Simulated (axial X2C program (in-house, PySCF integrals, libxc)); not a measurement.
## DbN⁺: relativistic diatomic calculation

System: DbN⁺, single determinant with Ω = 1/2.
Method: HF, two-component X2C with atomic mean-field Coulomb and Gaunt terms, Db dyall-v3z, N dyall-v3z (cores contracted) (axial X2C program (in-house, PySCF integrals, libxc)).

### Input
```
{"zs": [105, 7], "q": 1, "bas": ["dyall-v3z", "dyall-v3z"], "levels": ["PBE0", "HF", "PBE", "BP86"], "cc": false, "r0": 1.96, "npts": 10, "nst": 2, "ntry": 6}
```

The line is the task of a batch: nuclear charges, charge, bases, the levels to run, a first guess of the distance and further settings. This report covers HF with spin-orbit coupling. The log is that of the reference distance 1.738 Å.

The run was one of a batch that the task file lists, launched with:
```bash
python <driver script> task.json out
```

### Output
```
two-component X2C + atomic mean field  HF
basis functions 245  fitting functions 1203  grid points 5073
iter        total energy     max residual
   1     -39685.129454178     2.24e+00
   2     -39685.183952712     1.42e-02
   3     -39685.185156975     1.51e-02
   4     -39685.186674327     1.29e-02
   5     -39685.187770185     3.17e-03
   6     -39685.188164989     4.19e-03
   7     -39685.188986365     3.86e-03
   8     -39685.189509282     3.86e-03
   9     -39685.189607795     3.90e-03
  10     -39685.187796082     3.30e-03
  11     -39685.184907471     3.09e-03
  12     -39685.184924140     2.40e-03
  13     -39685.184465796     1.81e-03
  14     -39685.183862429     3.68e-03
  15     -39685.184730732     2.12e-03
  16     -39685.185272739     2.39e-03
  17     -39685.185088777     3.91e-03
  18     -39685.185208637     4.32e-03
  19     -39685.185422996     3.42e-03
  20     -39685.185383313     2.85e-03
  21     -39685.185219884     2.01e-03
  22     -39685.185094493     1.98e-03
  23     -39685.185038747     1.71e-03
  24     -39685.184984091     1.60e-03
  25     -39685.184642990     1.49e-03
  26     -39685.184735520     1.48e-03
  27     -39685.184820646     1.40e-03
  28     -39685.184828064     1.31e-03
  29     -39685.184855046     1.00e-03
  30     -39685.184854120     1.08e-03
  31     -39685.184828093     6.43e-04
  32     -39685.184800567     6.07e-04
  33     -39685.184810819     4.39e-04
  34     -39685.184818840     2.66e-04
  35     -39685.184823130     1.07e-04
  36     -39685.184823837     4.14e-05
  37     -39685.184824119     3.24e-05
  38     -39685.184823930     7.42e-06
  39     -39685.184823932     5.09e-06
  40     -39685.184823929     3.43e-06
  41     -39685.184823930     2.18e-06
converged
one-electron -53947.71414422  Coulomb 14712.97100927  exact exchange -624.99091016  xc functional 0.00000000  nuclear repulsion 223.78898160  atomic mean-field constant -49.23976042
```

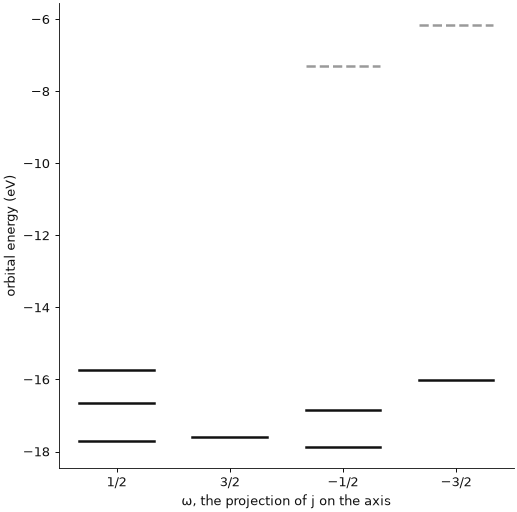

Fig. 1: Orbital energies near the frontier at 1.74 Å, filled (solid) and empty (dashed). The highest filled spinor (1/2; 54 % Db s, 27 % Db d) lies at −15.75 eV, the lowest empty one (−1/2; 68 % Db s, 17 % Db d) at −7.29 eV.

### Outcome

```
   quantity                                                                 value
    outcome                                           2 of 6 points not converged
   hardware  1 thread of Arm Neoverse N1, 54 GiB of memory available, shared host
  wall time                                                                  67 s
peak memory                                                              0.47 GiB
```

### What went wrong

2 of the 6 points of the curve did not converge at the level reported and have no energy. The SCF at the reference distance, whose log is shown, did converge. The curve is incomplete. Hartree–Fock lacks correlation, so it usually binds too weakly.
